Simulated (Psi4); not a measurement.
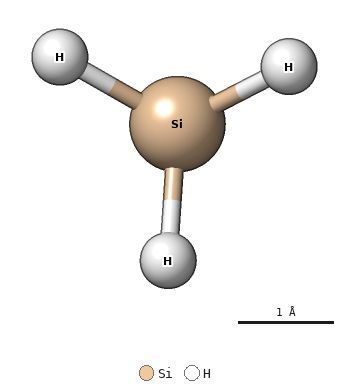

Fig. 1: The structure as given in the input (ball-and-stick view, seen on its broad side).

Geometry relaxation of SiH₃ (part 1 of 4)

System: SiH₃, multiplicity 2.
Method: BP86/def2-SVP, UKS (Psi4 1.11).

Input file (calc.inp)
```
memory 1.6 GB

molecule system {
  0 2
  Si
  H 1 R2
  H 1 R3 2 A3
  H 1 R4 2 A4 3 D4

  R2 = 1.481784
  R3 = 1.483222
  A3 = 109.89855
  R4 = 1.483197
  A4 = 109.89316
  D4 = -121.07256
  units angstrom
  symmetry c1
}

set reference uks
set geom_maxiter 50

opt("bp86/def2-SVP")
print_variables()
```

Hardware: 1 thread of Intel Xeon (Granite Rapids), 32 GiB of memory available, shared host.

Launched with:
```bash
psi4 -n 1 calc.inp calc.out
```

Log
```
Psi4 1.11 release

gradient() will perform analytic gradient computation.

   => Loading Basis Set <=

    Name: DEF2-SVP
    Role: ORBITAL
    Keyword: BASIS

         ---------------------------------------------------------
                                   SCF
                              UKS Reference
                        1 Threads,   1525 MiB Core
         ---------------------------------------------------------

  ==> Geometry <==

    Molecular point group: c1
    Full point group: C1

    Geometry (in Angstrom), charge = 0, multiplicity = 2:

       Center              X                  Y                   Z               Mass
    ------------   -----------------  -----------------  -----------------  -----------------
         SI           0.038835690058    -0.021938945907    -0.015353769201    27.976926534650
         H            0.038835690058    -0.021938945907     1.466430230799     1.007825032230
         H            0.038835690058     1.372729866558    -0.520176911322     1.007825032230
         H           -1.155738716151    -0.741772233633    -0.520037201383     1.007825032230

  Running in c1 symmetry.

  Rotational constants: A =      4.67490  B =      4.66909  C =      2.83808 [cm^-1]
  Rotational constants: A = 140150.02171  B = 139975.94572  C =  85083.43795 [MHz]
  Nuclear repulsion =   15.643427276905509

  Charge       = 0
  Multiplicity = 2
  Electrons    = 17
  Nalpha       = 9
  Nbeta        = 8

  ==> Algorithm <==

  SCF Algorithm Type is DF.
  DIIS enabled.
  MOM disabled.
  Fractional occupation disabled.
  Guess Type is SAD.
  Energy threshold   = 1.00e-08
  Density threshold  = 1.00e-08
  Integral threshold = 1.00e-12

  ==> Primary Basis <==

  Basis Set: DEF2-SVP
    Blend: DEF2-SVP
    Number of shells: 17
    Number of basis functions: 33
    Number of Cartesian functions: 34
    Spherical Harmonics?: true
    Max angular momentum: 2

  ==> DFT Potential <==

   => LibXC <=

    Version 7.1.2

   => Composite Functional: BP86 <=

    BP86 GGA Exchange-Correlation Functional

    Deriv               =              1
    GGA                 =           TRUE
    Meta                =          FALSE

    Exchange Hybrid     =          FALSE
    MP2 Hybrid          =          FALSE

   => Exchange Functionals <=

    1.0000     XC_GGA_X_B88

   => Correlation Functionals <=

    1.0000     XC_GGA_C_P86

   => LibXC Density Thresholds  <==

    XC_GGA_C_P86:  1.00E-15
    XC_GGA_X_B88:  1.00E-15

   => Molecular Quadrature <=

    Radial Scheme          =       TREUTLER
    Pruning Scheme         =           NONE
    Nuclear Scheme         =       TREUTLER

    Blocking Scheme        =         OCTREE
    BS radius alpha        =              1
    Pruning alpha          =              1
    Radial Points          =             75
    Spherical Points       =            302
    Total Points           =          87327
    Total Blocks           =            707
    Max Points             =            256
    Max Functions          =             33
    Weights Tolerance      =       1.00E-15

   => Loading Basis Set <=

    Name: (DEF2-SVP AUX)
    Role: JKFIT
    Keyword: DF_BASIS_SCF

  ==> Integral Setup <==

  DFHelper Memory: AOs need 0.002 GiB; user supplied 1.038 GiB.
  SCF_SUBTYPE=INCORE selected. In-core MEM_DF algorithm will be used.
  Using in-core AOs.

  ==> MemDFJK: Density-Fitted J/K Matrices <==

    J tasked:                   Yes
    K tasked:                    No
    wK tasked:                   No
    Memory [MiB]:              1062
    Algorithm:                 Core
    Schwarz Cutoff:           1E-12
    Mask sparsity (%):       0.0000
    Fitting Condition:        1E-10

   => Auxiliary Basis Set <=

  Basis Set: (DEF2-SVP AUX)
    Blend: DEF2-UNIVERSAL-JKFIT
    Number of shells: 56
    Number of basis functions: 182
    Number of Cartesian functions: 215
    Spherical Harmonics?: true
    Max angular momentum: 4

  Cached 100.0% of DFT collocation blocks in 0.080 [GiB].

  Minimum eigenvalue in the overlap matrix is 2.0212885620E-02.
  Reciprocal condition number of the overlap matrix is 5.2487023462E-03.
    Using symmetric orthogonalization.

  ==> Pre-Iterations <==

  SCF Guess: Superposition of Atomic Densities via on-the-fly atomic UHF (no occupation information).

   -------------------------
    Irrep   Nso     Nmo
   -------------------------
     A         33      33
   -------------------------
    Total      33      33
   -------------------------

  ==> Iterations <==

                           Total Energy        Delta E     RMS |[F,P]|

   @DF-UKS iter SAD:  -290.86565749521191   -2.90866e+02   0.00000e+00
   @DF-UKS iter   1:  -291.12080101260318   -2.55144e-01   6.27043e-03 DIIS/ADIIS
   @DF-UKS iter   2:  -291.14737450978618   -2.65735e-02   3.98370e-03 DIIS/ADIIS
   @DF-UKS iter   3:  -291.16136713882969   -1.39926e-02   4.80886e-04 DIIS/ADIIS
   @DF-UKS iter   4:  -291.16156696699323   -1.99828e-04   8.57192e-05 DIIS
   @DF-UKS iter   5:  -291.16157391097857   -6.94399e-06   2.13073e-05 DIIS
   @DF-UKS iter   6:  -291.16157447950849   -5.68530e-07   1.96045e-06 DIIS
   @DF-UKS iter   7:  -291.16157448737249   -7.86400e-09   3.00440e-07 DIIS
   @DF-UKS iter   8:  -291.16157448755507   -1.82581e-10   5.11182e-08 DIIS
   @DF-UKS iter   9:  -291.16157448755769   -2.61480e-12   3.34879e-08 DIIS
   @DF-UKS iter  10:  -291.16157448755888   -1.19371e-12   2.42251e-09 DIIS
  Energy and wave function converged.

  ==> Post-Iterations <==

   Electrons on quadrature grid:
      Nalpha   =    9.0000011450 ; deviation = 1.145e-06
      Nbeta    =    8.0000010869 ; deviation = 1.087e-06
      Ntotal   =   17.0000022319 ; deviation = 2.232e-06

   @Spin Contamination Metric:   2.103606329E-03
   @S^2 Expected:                7.500000000E-01
   @S^2 Observed:                7.521036063E-01
   @S   Expected:                5.000000000E-01
   @S   Observed:                5.000000000E-01

    Orbital Energies [Eh]
    ---------------------

    Alpha Occupied:

       1A    -65.457409     2A     -5.074447     3A     -3.492281
       4A     -3.487222     5A     -3.487221     6A     -0.491473
       7A     -0.322405     8A     -0.322303     9A     -0.200437

    Alpha Virtual:

      10A      0.013788    11A      0.013871    12A      0.038192
      13A      0.138083    14A      0.274126    15A      0.274222
      16A      0.325608    17A      0.362949    18A      0.362955
      19A      0.473220    20A      0.473281    21A      0.477925
      22A      0.576121    23A      0.829513    24A      0.830324
      25A      1.298892    26A      1.402835    27A      1.402856
      28A      1.550904    29A      1.646215    30A      1.646656
      31A      1.889089    32A      2.103050    33A      2.103896

    Beta Occupied:

       1A    -65.454675     2A     -5.071065     3A     -3.484820
       4A     -3.484819     5A     -3.484443     6A     -0.474162
       7A     -0.316224     8A     -0.316122

    Beta Virtual:

       9A     -0.132684    10A      0.033421    11A      0.033509
      12A      0.052656    13A      0.161355    14A      0.279126
      15A      0.279225    16A      0.376353    17A      0.394732
      18A      0.394739    19A      0.493844    20A      0.493909
      21A      0.513714    22A      0.601172    23A      0.843565
      24A      0.844374    25A      1.300890    26A      1.411182
      27A      1.411208    28A      1.559508    29A      1.653111
      30A      1.653547    31A      1.895598    32A      2.111738
      33A      2.112599

    Final Occupation by Irrep:
              A
    DOCC [     8 ]
    SOCC [     1 ]
    NA   [     9 ]
    NB   [     8 ]

  @DF-UKS Final Energy:  -291.16157448755888

   => Energetics <=

    Nuclear Repulsion Energy =             15.6434272769055092
    One-Electron Energy =                -433.5528940506973186
    Two-Electron Energy =                 148.7350340988679136
    DFT Exchange-Correlation Energy =     -21.9871418126350235
    Empirical Dispersion Energy =           0.0000000000000000
    VV10 Nonlocal Energy =                  0.0000000000000000
    Total Energy =                       -291.1615744875588803

  UHF NO Occupations:
  HONO-2 :    7  A 1.9997850
  HONO-1 :    8  A 1.9993786
  HONO-0 :    9  A 1.0000000
  LUNO+0 :   10  A 0.0006214
  LUNO+1 :   11  A 0.0002150
  LUNO+2 :   12  A 0.0002148
  LUNO+3 :   13  A 0.0000007

Computation Completed

Properties will be evaluated at   0.000000,   0.000000,   0.000000 [a0]

Properties computed using the SCF density matrix

 Multipole Moments:

 ------------------------------------------------------------------------------------
     Multipole            Electronic (a.u.)      Nuclear  (a.u.)        Total (a.u.)
 ------------------------------------------------------------------------------------

 L = 1.  Multiply by 2.5417464519 to convert [e a0] to [Debye]
 Dipole X            :          1.0352457           -1.0098086            0.0254372
 Dipole Y            :         -0.5848129            0.5704581           -0.0143547
 Dipole Z            :         -0.4086360            0.3992299           -0.0094061
 Magnitude           :                                                    0.0306852

 ------------------------------------------------------------------------------------

	total time  =          1 seconds =       0.02 minutes

         ------------------------------------------------------------
                                   SCF GRAD
         ------------------------------------------------------------

  ==> Geometry <==

    Molecular point group: c1
    Full point group: C1

    Geometry (in Angstrom), charge = 0, multiplicity = 2:

       Center              X                  Y                   Z               Mass
    ------------   -----------------  -----------------  -----------------  -----------------
         SI           0.038835690058    -0.021938945907    -0.015353769201    27.976926534650
         H            0.038835690058    -0.021938945907     1.466430230799     1.007825032230
         H            0.038835690058     1.372729866558    -0.520176911322     1.007825032230
         H           -1.155738716151    -0.741772233633    -0.520037201383     1.007825032230

  Nuclear repulsion =   15.643427276905509

  ==> Basis Set <==

  Basis Set: DEF2-SVP
    Blend: DEF2-SVP
    Number of shells: 17
    Number of basis functions: 33
    Number of Cartesian functions: 34
    Spherical Harmonics?: true
    Max angular momentum: 2

  ==> DFJKGrad: Density-Fitted SCF Gradients <==

    Gradient:                    1
    J tasked:                  Yes
    K tasked:                   No
    wK tasked:                  No
    Integrals threads:           1
    Memory [MiB]:             1144
    Schwarz Cutoff:          1E-12
    Fitting Condition:       1E-10

   => Auxiliary Basis Set <=

  Basis Set: (DEF2-SVP AUX)
    Blend: DEF2-UNIVERSAL-JKFIT
    Number of shells: 56
    Number of basis functions: 182
    Number of Cartesian functions: 215
    Spherical Harmonics?: true
    Max angular momentum: 4

   => Molecular Quadrature <=

    Radial Scheme          =       TREUTLER
    Pruning Scheme         =           NONE
    Nuclear Scheme         =       TREUTLER

    Blocking Scheme        =         OCTREE
    BS radius alpha        =              1
    Pruning alpha          =              1
    Radial Points          =             75
    Spherical Points       =            302
    Total Points           =          87327
    Total Blocks           =            707
    Max Points             =            256
    Max Functions          =             33
    Weights Tolerance      =       1.00E-15

  -Total Gradient:
     Atom            X                  Y                   Z
    ------   -----------------  -----------------  -----------------
       1       -0.002381232677     0.001340595714     0.001436354111
       2       -0.001441609043     0.000811904701    -0.008244650250
       3       -0.001427780900    -0.006987886307     0.003401366896
       4        0.005256502472     0.004833915106     0.003405203993

	total time  =          0 seconds =       0.00 minutes

    			-----------------------------------------

    			 OPTKING 3.0: for geometry optimizations

    			        with contributions from

    			-----------------------------------------

	                            ===> Fragment 1 <==

	 Z (Atomic Numbers)          Masses                          Geom
	      14.000000            27.976927          0.07338882 -0.04145860 -0.02901442
	       1.000000             1.007825          0.07338882 -0.04145860  2.77115152
	       1.000000             1.007825          0.07338882  2.59408349 -0.98299190
	       1.000000             1.007825         -2.18402965 -1.40174637 -0.98272789

	 - Coordinate -           - BOHR/RAD -       - ANG/DEG -
	 R(1,2)           =         2.800166           1.481784
	 R(1,3)           =         2.802883           1.483222
	 R(1,4)           =         2.802836           1.483197
	 B(2,1,3)         =         1.918092         109.898550
	 B(2,1,4)         =         1.917997         109.893160
	 B(3,1,4)         =         1.918285         109.909657
	 O(2,1,3,4)       =         0.936454          53.654860
	 O(3,1,2,4)       =        -0.936312         -53.646744
	 O(4,1,2,3)       =         0.936359          53.649395

	        --- Internal Coordinate Step in ANG or DEG, aJ/ANG or AJ/DEG ---
	-------------------------------------------------------------------------------
	           Coordinate      Previous         Force          Change          New
	           ----------      --------        ------          ------        ------
	               R(1,2)       1.48178        0.06792        0.02449       1.50628
	               R(1,3)       1.48322        0.06367        0.02305       1.50627
	               R(1,4)       1.48320        0.06375        0.02307       1.50627
	             B(2,1,3)     109.89855        0.00005        0.67329     110.57184
	             B(2,1,4)     109.89316        0.00005        0.67571     110.56887
	             B(3,1,4)     109.90966        0.00005        0.66138     110.57104
	           O(2,1,3,4)      53.65486       -0.00012       -1.75016      51.90470
	           O(3,1,2,4)     -53.64674        0.00012        1.74308     -51.90367
	           O(4,1,2,3)      53.64939       -0.00012       -1.74431      51.90509
	-------------------------------------------------------------------------------

	                                 ==> Convergence Check <==

	Measures of convergence in internal coordinates in au.

	Criteria marked as inactive (o), active & met (*), and active & unmet ( ).

	----------------------------------------------------------------------------------------------~
	   Step    Total Energy     Delta E     Max Force     RMS Force      Max Disp      RMS Disp   ~
	----------------------------------------------------------------------------------------------~
	  Convergence Criteria     1.00e-06 *    3.00e-04 *             o    1.20e-03 *             o~
	----------------------------------------------------------------------------------------------~
	     1    -291.16157449   -2.91e+02      8.24e-03      4.67e-03 o    4.63e-02      3.19e-02 o  ~
	----------------------------------------------------------------------------------------------

Next Geometry in Ang
	Fragment 1 (Ang)

	   Si   0.0328647974  -0.0185683482  -0.0133496785
	    H   0.0488981201  -0.0276001954   1.4928153514
	    H   0.0485261480   1.3946389831  -0.5343568195
	    H  -1.1695207115  -0.7613906985  -0.5342465045

    Structure for next step:
    Molecular point group: c1
    Full point group: C1

    Geometry (in Angstrom), charge = 0, multiplicity = 2:

    SI
    H             1          R2
    H             1          R3      2          A3
    H             1          R4      2          A4      3          D4

    A3        =  110.5718371666
    A4        =  110.5688733407
    D4        = -122.7989986758
    R2        =    1.5062774442
    R3        =    1.5062697899
    R4        =    1.5062700486

gradient() will perform analytic gradient computation.

  ==> Geometry <==

    Molecular point group: c1
    Full point group: C1

    Geometry (in Angstrom), charge = 0, multiplicity = 2:

       Center              X                  Y                   Z               Mass
    ------------   -----------------  -----------------  -----------------  -----------------
         SI           0.038538052558    -0.021011167319    -0.014557994313    27.976926534650
         H            0.038538052558    -0.021011167319     1.491719449929     1.007825032230
         H            0.038538052558     1.389207360219    -0.543833333523     1.007825032230
         H           -1.146881111657    -0.784932366639    -0.543760475183     1.007825032230

  Running in c1 symmetry.

  Rotational constants: A =      4.55189  B =      4.55173  C =      2.72774 [cm^-1]
  Rotational constants: A = 136462.26147  B = 136457.54610  C =  81775.57851 [MHz]
  Nuclear repulsion =   15.396349800179284

  Charge       = 0
  Multiplicity = 2
  Electrons    = 17
  Nalpha       = 9
  Nbeta        = 8

  ==> Algorithm <==
```

Cost: the Psi4 run behind this (4 atoms in its input) took 6.6 s (wall time) on one thread of Intel Xeon 6975P-C (Granite Rapids). The machine was shared with other jobs.
